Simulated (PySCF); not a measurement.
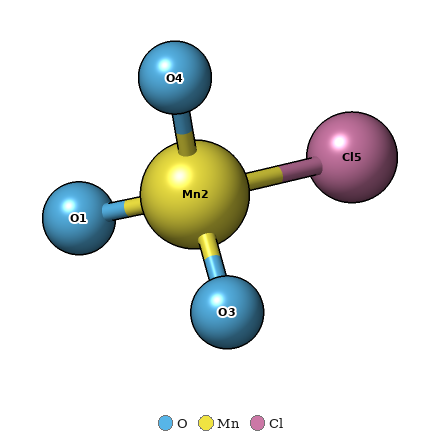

MnO₃Cl, SMILES [O]=[Mn](=[O])(=[O])[Cl], singlet. Vertical core-electron binding energies by ΔSCF (TPSS, pcX-2 on the ionised atom, pcseg-1 elsewhere, spin-free X2C; PySCF 2.14.0, at a PBE0-D3(BJ)/def2-SVP geometry (no frequency check)), gas phase, against the vacuum level. One atom of each kind was ionised; within a panel, areas follow the number of like atoms and 2j + 1 (2p levels are split by first-order spin-orbit coupling, an approximation), each panel is scaled alone, Gaussians of 0.6 eV full width. Only the regions named are shown.

Predict the Cl 2p, Cl 1s and O 1s photoelectron lines.

```csv
level,atoms,binding energy (eV)
Cl 2p1/2,Cl5,207.4
Cl 2p3/2,Cl5,205.7
Cl 1s,Cl5,2827.6
O 1s,"O1, O3, O4",539.2
```

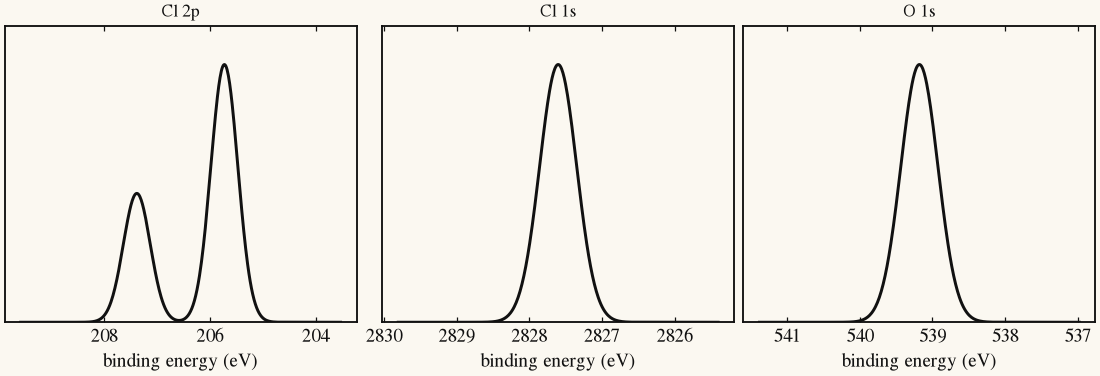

Run time: the PySCF run behind this (5 atoms in its input) took 35 s (wall time) on one thread of Arm Neoverse N1, with a peak memory of 0.48 GiB. The host was shared with other jobs.
